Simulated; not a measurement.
# Structure of Hf₄CN₃

Hf₄CN₃ in the cubic space group Pm3̄m, a = 4.495 Å. Cell and atoms were relaxed with LDA.

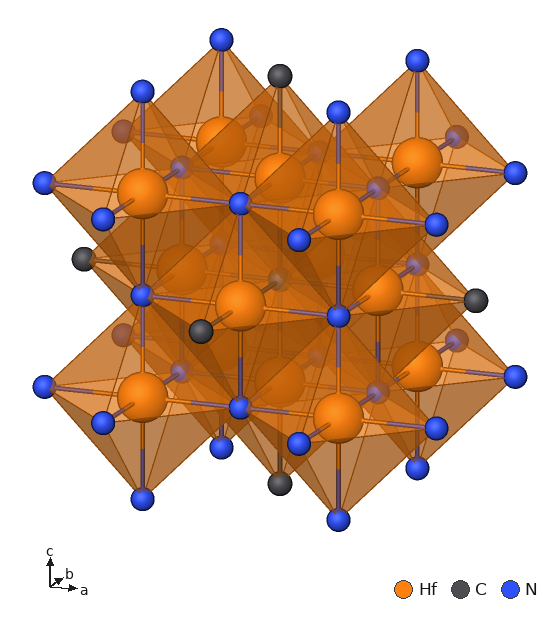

The Hf atoms sit inside the shaded polyhedra. The frame is the conventional cell. Atoms beyond the cell are drawn where they complete the neighbours of those inside.

Of the 4 Hf atoms in the cell, 1 has six N neighbours, 2.25 Å away, at the corners of a regular octahedron. The other 3 have four N and two C neighbours, 2.25 Å away, at the corners of a regular octahedron. Each C is bound to six Hf. Each N is bound to six Hf. Taken together, the bonds run through the whole crystal in three dimensions.

The conventional cell holds 1 formula unit in 90.8 Å³, which makes a density of 14.04 g/cm³. This arrangement was built for the calculation; it isn't taken from a measured crystal.

The run (cell relaxation, LDA, Hf4CN3, 8 atoms, k-mesh 10×10×10, cutoff 420 eV) took 18 s on 8 threads of Arm Neoverse N1, shared host.
